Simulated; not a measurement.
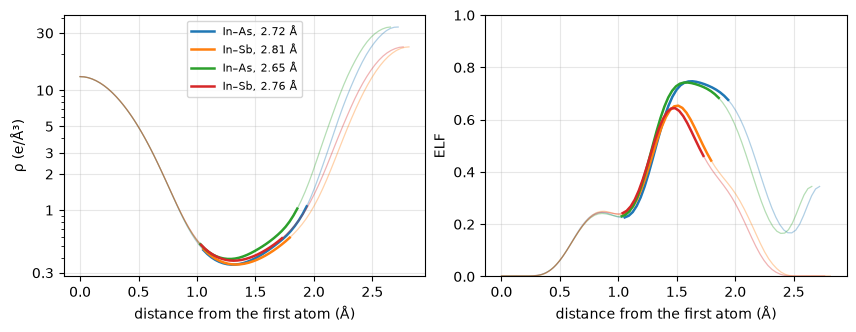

Figure 1: In8Sb5As3. Valence pseudo-density and ELF along straight lines between neighbouring atoms. Thin, pale parts lie inside the atomic spheres.

Space group R3m; a generated structure, not necessarily the stable one.

All numbers below come from DFT PBEsol, scalar-relativistic, plane waves, PAW.

Core electrons are frozen (PAW), and the valence fields are smoothed inside the atomic spheres.

```cif
data_structure
_symmetry_space_group_name_H-M 'P 1'
_symmetry_Int_Tables_number 1
_cell_length_a 8.9933
_cell_length_b 8.9933
_cell_length_c 22.0452
_cell_angle_alpha 90.000
_cell_angle_beta 90.000
_cell_angle_gamma 120.000
_cell_volume 1544.12
loop_
_atom_site_label
_atom_site_type_symbol
_atom_site_fract_x
_atom_site_fract_y
_atom_site_fract_z
_atom_site_occupancy
In1 In 0.33272 0.16636 0.67162 1
In2 In 0.66606 0.83303 0.33828 1
In3 In 0.99939 0.49969 0.00495 1
In4 In 0.00000 0.00000 0.99985 1
In5 In 0.33333 0.66667 0.66652 1
In6 In 0.66667 0.33333 0.33318 1
In7 In 0.83364 0.66728 0.67162 1
In8 In 0.16697 0.33394 0.33828 1
In9 In 0.50031 0.00061 0.00495 1
In10 In 0.83364 0.16636 0.67162 1
In11 In 0.16697 0.83303 0.33828 1
In12 In 0.50031 0.49969 0.00495 1
In13 In 0.16091 0.83909 0.82994 1
In14 In 0.49425 0.50575 0.49660 1
In15 In 0.82758 0.17242 0.16327 1
In16 In 0.16091 0.32183 0.82994 1
In17 In 0.49425 0.98850 0.49660 1
In18 In 0.82758 0.65516 0.16327 1
In19 In 0.66667 0.33333 0.82937 1
In20 In 0.00000 0.00000 0.49604 1
In21 In 0.33333 0.66667 0.16271 1
In22 In 0.67817 0.83909 0.82994 1
In23 In 0.01150 0.50575 0.49660 1
In24 In 0.34484 0.17242 0.16327 1
Sb1 Sb 0.16737 0.33474 0.95777 1
Sb2 Sb 0.50070 0.00140 0.62444 1
Sb3 Sb 0.83404 0.66807 0.29111 1
Sb4 Sb 0.16737 0.83263 0.95777 1
Sb5 Sb 0.50070 0.49930 0.62444 1
Sb6 Sb 0.83404 0.16596 0.29111 1
Sb7 Sb 0.66526 0.83263 0.95777 1
Sb8 Sb 0.99860 0.49930 0.62444 1
Sb9 Sb 0.33193 0.16596 0.29111 1
Sb10 Sb 0.66667 0.33333 0.95813 1
Sb11 Sb 0.00000 0.00000 0.62480 1
Sb12 Sb 0.33333 0.66667 0.29146 1
Sb13 Sb 0.33333 0.66667 0.79191 1
Sb14 Sb 0.66667 0.33333 0.45858 1
Sb15 Sb 0.00000 0.00000 0.12524 1
As1 As 0.33363 0.16681 0.79203 1
As2 As 0.66696 0.83348 0.45870 1
As3 As 0.00029 0.50015 0.12536 1
As4 As 0.83319 0.16681 0.79203 1
As5 As 0.16652 0.83348 0.45870 1
As6 As 0.49985 0.50015 0.12536 1
As7 As 0.83319 0.66637 0.79203 1
As8 As 0.16652 0.33304 0.45870 1
As9 As 0.49985 0.99971 0.12536 1
```

**What can be read from the curves?**

In–As (2.72 Å): ρ at the midpoint is about 0.35 e/Å³; the ELF peaks at about 0.75 between the atoms.
In–Sb (2.81 Å): ρ is about 0.36 e/Å³ halfway; the ELF peaks at about 0.65 between the atoms.
In–As (2.65 Å): ρ is about 0.39 e/Å³ halfway; the ELF peaks at about 0.75 between the atoms.
In–Sb (2.76 Å): ρ at the midpoint is about 0.38 e/Å³; the ELF peaks at about 0.65 between the atoms.

Time and hardware: the run behind this (16 atoms in its input) took 55 s on 4 threads of AMD EPYC 9R14 (Zen 4), with a peak memory of 2.7 GiB. Launch command: `dft run input.yaml --threads 4 --pin off --max-ram 10240MiB --backend cpu --events-out ev --progress --plain --runs-dir out`. The host was shared, so the time is rough. The program was a development build.
